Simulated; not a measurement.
## BN (model cell, started as rocksalt type): relaxing the cell for a phonon run

Wanted: the relaxed cell of BN (model cell, started as rocksalt type).

Main program and level: unnamed code; DFT PBEsol, scalar-relativistic, plane waves, PAW; PAW set soft_1.

The structure was built from a prototype and need not be the compound's stable phase.

## 1. The starting structure

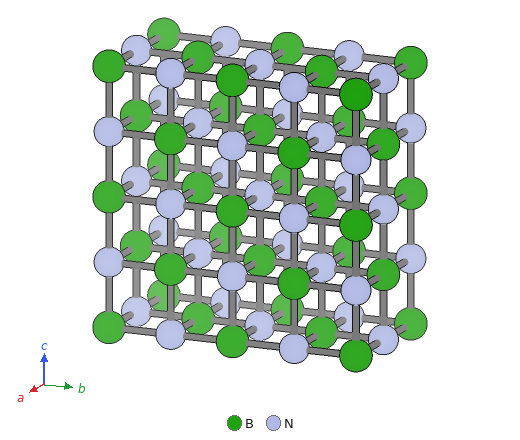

Start, viewed slightly off an axis; boron green, nitrogen light blue. 1×2×2 cells are drawn. This picture shows the conventional cell, with its axes. Some periodic images of atoms are drawn too.

Structure file:

```cif
data_structure
_symmetry_space_group_name_H-M 'P 1'
_symmetry_Int_Tables_number 1
_cell_length_a 2.4890
_cell_length_b 2.4890
_cell_length_c 2.4890
_cell_angle_alpha 60.000
_cell_angle_beta 60.000
_cell_angle_gamma 60.000
_cell_volume 10.90
loop_
_atom_site_label
_atom_site_type_symbol
_atom_site_fract_x
_atom_site_fract_y
_atom_site_fract_z
_atom_site_occupancy
B1 B 0.00000 0.00000 0.00000 1
N2 N 0.50000 0.50000 0.50000 1
```

## 2. A coarse first look

First a cheap look: the gap decides the mesh and the occupations, the pressure tells how far the cell has to move.

File input.yaml:

```yaml
crystal:
  lattice:
    - [0.0, 1.76, 1.76]
    - [1.76, 0.0, 1.76]
    - [1.76, 1.76, 0.0]
  atoms:
    - { symbol: B, position: [0.0, 0.0, 0.0] }
    - { symbol: "N", position: [0.5, 0.5, 0.5] }
kpoints:
  mp_grid: { grid: [8, 8, 8] }
hamiltonian:
  xc: pbesol
  pseudopotentials: { kind: paw, paw: { folder: soft_1 }, xc_functional: pbe }
scf:
  occupations: { method: gaussian, width: 0.1 }
output:
  forces: true
  stress: true
  eigenvalues: true
```

Started as:

```bash
dft run input.yaml --threads 4 --pin off --max-ram 10240MiB --backend cpu --events-out ev --progress --plain --runs-dir out
```

Numbers of over 12 decimals in the logs are rounded to 6 here.

Output:

```text
Engine: dft, x86_64-unknown-linux-gnu
Pseudopotentials: kind: paw
Pseudopotential: B, paw, valence charge 3, recommended cutoff 420 eV (normal), soft_1/B.paw
Pseudopotential: N, paw, valence charge 5, recommended cutoff 420 eV (normal), soft_1/N.paw
Functional definition: PBEsol
  exchange = pbesol_x
  correlation = pbesol_c
Crystal: 2 atoms, lattice volume = 10.904 Å³
[...]
--- Band table (eV; the first three rows and the last of 29) ---
  k-point 0: bands = ["-8.0958", "13.2435", "13.2435", "13.2435", "22.8769", "25.9253", "25.9253", "25.9253"]
  k-point 1: bands = ["-7.6629", "11.4800", "13.2147", "13.2147", "23.2241", "24.5933", "24.5933", "25.7417"]
  k-point 2: bands = ["-6.3929", "7.7431", "13.2227", "13.2227", "22.1031", "22.1031", "22.4602", "26.4702"]
  k-point 28: bands = ["-0.0481", "4.7615", "4.7615", "7.2173", "21.0534", "21.7345", "28.1920", "28.1920"]
[key lines of the parts left out:]
SCF converged after 6 iterations
Free energy (F): -530.456371 eV
Fermi energy:    14.621703 eV
P = ⅓ Tr σ = -12.1805 GPa (-121.805 kbar)
```

The job ended after 1.9 s (4 threads of Intel Xeon Platinum 8375C at 2.90GHz (Ice Lake), shared host; peak memory 0.3 GiB).

A gap read on the k-mesh alone can miss the band edges.

Numbers from this step:

* pressure: -12.18 GPa
* gap on the k-mesh: 1.178 eV
* volume per atom: 5.452 Å³
* direct gap on mesh: 5.747 eV

The coarse mesh shows a gap of 1.18 eV and a pressure of -12.2 GPa.

## 3. Coarse relaxation

A rough relaxation comes first, because large forces or stress need no tight tolerances yet.

Edit input.yaml of step 2 so:

```diff
@@ -9,3 +9,3 @@
 kpoints:
-  mp_grid: { grid: [8, 8, 8] }
+  mp_grid: { grid: [10, 10, 10] }
 hamiltonian:
@@ -19 +19,6 @@
   eigenvalues: true
+relax:
+  adjacent_minimum: "off"
+  f_tol: 0.05
+  max_steps: 80
+  cell: { stress_tol: 0.5 }
```

Output:

```text
[...]
Crystal: 2 atoms, lattice volume = 10.904 Å³
Basis set: ecut = 420 eV, 181 PW (Γ), exchange–correlation on 36×36×36 points (8 copies of the dense FFT grid, shifted against one another)
Bands: 8, of which v1, the nominal top of the filled ones, is band 4 counted from 1 (3 counted from 0)
Symmetry: 48 space group operations
[...]
k-points: 47 of 1000
[...]
--- Relaxed structure (3 steps of the walk, 3 accepted, 1 SCFs on fresh bases) ---
  F+E_penalty+E_count = -530.47268545 eV   max|allowed force component| = 3.525e-30 eV/Å   (the final SCF, on the basis selected at the relaxed cell)
  cell:  # Å, volume = 10.5567 Å³
    - [0, 1.741136, 1.741136]
    - [1.741136, 0, 1.741136]
    - [1.741136, 1.741136, 0]
  atoms:
    - { symbol: B, position: [0, 0, 0] }
    - { symbol: N, position: [0.5, 0.5, 0.5] }
[key lines of the parts left out:]
SCF converged after 7 iterations
Free energy (F): -530.472685 eV
Fermi energy:    15.328857 eV
P = ⅓ Tr σ = 0.0142 GPa (0.142 kbar)
```

It took 1.2 s on 4 threads; peak memory 0.33 GiB.

The steps of the relaxation:

```
step  energy less that of the first step (eV)  largest force component (eV/Å)  pressure (GPa)  volume (Å³)
   1                                   0.0000                          0.0000          -12.13        10.90
   2                                  -0.0109                          0.0000           -5.99        10.73
   3                                  -0.0147                          0.0000            0.27        10.56
  4*                                  -0.0135                          0.0000            0.01        10.56
```

Relaxation steps marked * repeat the geometry before them on a plane-wave basis chosen anew for their cell, so energy and pressure can jump there.

Forces are held to the 48 operations that the run works with; a distortion that breaks them can't arise in this run.

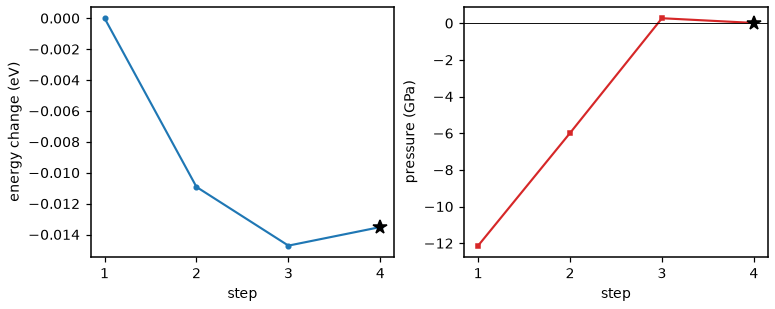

Energy and pressure along the relaxation. Stars mark steps on a basis chosen anew.

```
conventional cell, symmetrised  before  after  change
                         a (Å)   3.520  3.482  -1.1 %
                         b (Å)   3.520  3.482  -1.1 %
                         c (Å)   3.520  3.482  -1.1 %
              volume (Å³/atom)    5.45   5.28  -3.2 %
```

The relaxed structure:

```xyz
2
Lattice="0.0000 1.7411 1.7411 1.7411 0.0000 1.7411 1.7411 1.7411 0.0000" Properties=species:S:1:pos:R:3 pbc="T T T"
B     0.0000    0.0000    0.0000
N     1.7411    1.7411    1.7411
```

Numbers from this step:

- pressure: 0.01423 GPa
- gap on the k-mesh: 1.428 eV
- volume per atom: 5.278 Å³
- direct gap on mesh: 5.864 eV

In this step the volume went from 5.45 to 5.28 Å³/atom.

## 4. Bringing the structure to rest

Harmonic phonons are second derivatives at a point where the forces vanish, and they are wanted at zero stress, so atoms and cell are relaxed first.

input.yaml, the sections that differ from step 3:

```yaml
crystal:
  lattice:
    - [0.0, 1.7411355401, 1.7411355401]
    - [1.7411355401, 0.0, 1.7411355401]
    - [1.7411355401, 1.7411355401, 0.0]
  atoms:
    - { symbol: B, position: [0.0, 0.0, 0.0] }
    - { symbol: "N", position: [0.5, 0.5, 0.5] }
kpoints:
  mp_grid: { grid: [12, 12, 12] }
scf:
  occupations: { method: gaussian, width: 0.02 }
relax:
  adjacent_minimum: "off"
  f_tol: 0.005
  max_steps: 80
  cell: { stress_tol: 0.05 }
# hamiltonian, output: as in step 3
```

Output:

```text
[...]
Crystal: 2 atoms, lattice volume = 10.557 Å³
Basis set: ecut = 420 eV, 181 PW (Γ), exchange–correlation on 36×36×36 points (8 copies of the dense FFT grid, shifted against one another)
Bands: 8, of which v1, the nominal top of the filled ones, is band 4 counted from 1 (3 counted from 0)
Symmetry: 48 space group operations
[...]
k-points: 72 of 1728
[...]
SCF iter   1: F=—  HF=-530.916056 eV  |F-HF|=—  |Δ(HF+E_count)|=         —  Δρ=1.31e-1  dr2=1.53e0  ethr=3.10e-3  ⟨swp⟩=4.6  Hψ=3657  notcnv=0
[...]
SCF iter   6: F=-530.473165 eV  HF=-530.473165 eV  |F-HF|=4.82e-10  |Δ(HF+E_count)|=   2.04e-9  Δρ=4.24e-6  dr2=8.55e-10  ethr=6.66e-10  ⟨swp⟩=1.9  Hψ=1851  notcnv=0
SCF 1 converged in 6 iterations: F = -530.473165 eV  dr2 = 8.55e-10
[...]
relax step   1: F+E_penalty+E_count = -530.47316483 eV  Δ(F+E_penalty+E_count) = +0.000e0 eV  max|allowed force component| = 1.946e-29 eV/Å  Δτ_max = 0.0000 Å  P = +0.029 GPa  Ω = 10.557 Å³  (6 SCF iters, dr2 threshold 1.00e-7 eV, accepted)
[...]
SCF iter   8: F=-530.473165 eV  HF=-530.473165 eV  |F-HF|=0.00e0  |Δ(HF+E_count)|=  1.14e-13  Δρ=7.09e-11  dr2=2.62e-19  ethr=1.00e-12  ⟨swp⟩=1.0  Hψ=1441  notcnv=0
SCF 2 converged in 8 iterations: F = -530.473165 eV  dr2 = 2.62e-19
relax step   2: F+E_penalty+E_count = -530.47316483 eV  Δ(F+E_penalty+E_count) = -2.278e-10 eV  max|allowed force component| = 1.735e-29 eV/Å  Δτ_max = 0.0000 Å  P = +0.030 GPa  Ω = 10.557 Å³  stress off target by 2.97e-2 GPa  SCF on the basis re-selected at this cell (its energy is not comparable with the rows above)  (8 SCF iters)
basis re-selected at this cell: Δ(F+E_penalty+E_count) = -2.278e-10 eV, ΔP = +0.000 GPa vs the last step (what re-selecting the basis moved, of the pressure what is left beyond the Pulay correction that the steps carried, after the strain that the cell walked since its last selection, with what the two solves' SCF thresholds leave and, on support functions, any second-order correction that the steps lacked; it is no  [...]
SCF converged after 8 iterations
Free energy (F): -530.473165 eV
[...]
Internal energy: -530.473165 eV  (E = F + TS)
E sigma→0 (E₀):  -530.473165 eV
Fermi energy:    15.394472 eV
[...]
--- Stress (GPa, compression-positive) ---
        0.029666       0.000000       0.000000
       -0.000000       0.029666       0.000000
        0.000000      -0.000000       0.029666
  P = ⅓ Tr σ = 0.0297 GPa (0.297 kbar)
--- Band table (eV; the first three rows and the last of 72) ---
[...]
--- Relaxed structure (1 steps of the walk, 1 accepted, 1 SCFs on fresh bases) ---
[...]
cell:  # Å, volume = 10.5567 Å³
    - [0.0, 1.7411355401, 1.7411355401]
    - [1.7411355401, 0.0, 1.7411355401]
    - [1.7411355401, 1.7411355401, 0.0]
  atoms:
    - { symbol: B, position: [0.0, 0.0, 0.0] }
    - { symbol: N, position: [0.500000, 0.500000, 0.500000] }
```

It took 0.81 s on 4 threads; peak memory 0.33 GiB.

Little changed from the start: no atom moved by 0.005 Å and no cell edge by 0.1 %.

This step gave:

| Property | Result |
| --- | --- |
| pressure | 0.02967 GPa |
| gap on the k-mesh | 1.282 eV |
| direct gap on mesh | 5.865 eV |

In this step the volume went from 5.28 to 5.28 Å³/atom.

## 5. Relaxing to small forces for the phonons

Phonons need a cell at rest on their own settings, so the relaxation is repeated with tight tolerances on forces and stress, using the mesh and the filling of the phonon run that follows.

Edit input.yaml of step 4 so:

```diff
@@ -14,3 +14,3 @@
 scf:
-  occupations: { method: gaussian, width: 0.02 }
+  occupations: { method: fixed }
 output:
@@ -21,4 +21,4 @@
   adjacent_minimum: "off"
-  f_tol: 0.005
-  max_steps: 80
-  cell: { stress_tol: 0.05 }
+  f_tol: 0.001
+  max_steps: 60
+  cell: { stress_tol: 0.01 }
```

Output:

```text
[...]
Crystal: 2 atoms, lattice volume = 10.557 Å³
Basis set: ecut = 420 eV, 181 PW (Γ), exchange–correlation on 36×36×36 points (8 copies of the dense FFT grid, shifted against one another)
Bands: 8, of which v1, the nominal top of the filled ones, is band 4 counted from 1 (3 counted from 0)
Symmetry: 48 space group operations
[...]
k-points: 72 of 1728
[...]
P = ⅓ Tr σ = 0.0024 GPa (0.024 kbar)
--- Band table (eV; the first three rows and the last of 72) ---
[...]
--- Relaxed structure (3 steps of the walk, 3 accepted, 1 SCFs on fresh bases) ---
[...]
cell:  # Å, volume = 10.5574 Å³
    - [0, 1.741176, 1.741176]
    - [1.741176, 0, 1.741176]
    - [1.741176, 1.741176, 0]
  atoms:
    - { symbol: B, position: [0, 0, 0] }
    - { symbol: N, position: [0.500000, 0.500000, 0.500000] }
[key lines of the parts left out:]
SCF converged after 4 iterations
Free energy (F): -530.473181 eV
Fermi energy:    14.751726 eV
```

The job ended after 1.3 s (4 threads; peak memory 0.33 GiB).

Little changed from the start: no atom moved by 0.005 Å and no cell edge by 0.1 %.

This step gave:

| Property | Result |
| --- | --- |
| pressure | 0.002378 GPa |
| volume per atom | 5.279 Å³ |
| direct gap on mesh | 5.864 eV |

The forces vanish by symmetry and the pressure is 0.002 GPa, within the tolerances set. The cell now holds 5.28 Å³/atom.

## 6. Outcome

```yaml
space_group_after_relaxation_within_0p01_a: Fm-3m
lattice_constant_a: 3.482 Å
lattice_constant_b: 3.482 Å
lattice_constant_c: 3.482 Å
volume_per_atom: 5.28 Å³
gap_on_the_k_mesh: 1.28 eV
```

The forces vanish by symmetry and the pressure is 0.002 GPa, within the tolerances set. The cell now holds 5.28 Å³/atom. The relaxation keeps the symmetry of its start, so it says nothing on stability against lower symmetry. The PAW files were made for PBE and serve the other functionals too. The starting cell was built on a prototype and not taken from a measurement, so the phase need not exist.

[Logs are printed without paths, hosts, clocks, repeated set-up lines and the standing remarks that a program may print on its own settings, such as how far it seeks lower states.]

[Hosts, paths, dates, database ids (printed as entryN), source tags and the programs' standing remarks are cut or masked in the printed files.]
